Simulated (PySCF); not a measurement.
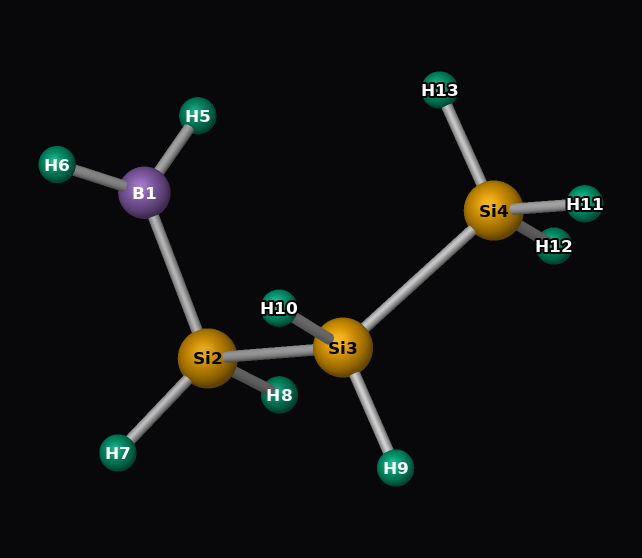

The geometry was computed by an optimisation with PBE0-D3(BJ)/def2-SVP. No frequency run is at hand to confirm it as a minimum. Properties computed with B3LYP/pcJ-1 indirect spin-spin coupling, non-relativistic, gas phase (PySCF 2.14.0). Isotopes: 11B, 1H, 29Si.

Give the spin–spin coupling constants of these pairs, with the number of bonds between them: Si4/H13, Si4/H11, B1/H7, Si2/H9, Si3/H11, Si4/H9.

| pair | bonds apart | J (Hz) |
| --- | --- | --- |
| Si4, H13 | 1 | −208.9 |
| Si4, H11 | 1 | −213.9 |
| B1, H7 | 2 | 4.6 |
| Si2, H9 | 2 | −0.7 |
| Si3, H11 | 2 | −5.8 |
| Si4, H9 | 2 | −5.3 |

Run time: the B3LYP/pcJ-1 indirect spin-spin coupling run behind this needed 46 s of wall time on one thread of Arm Neoverse V2. Shared host.
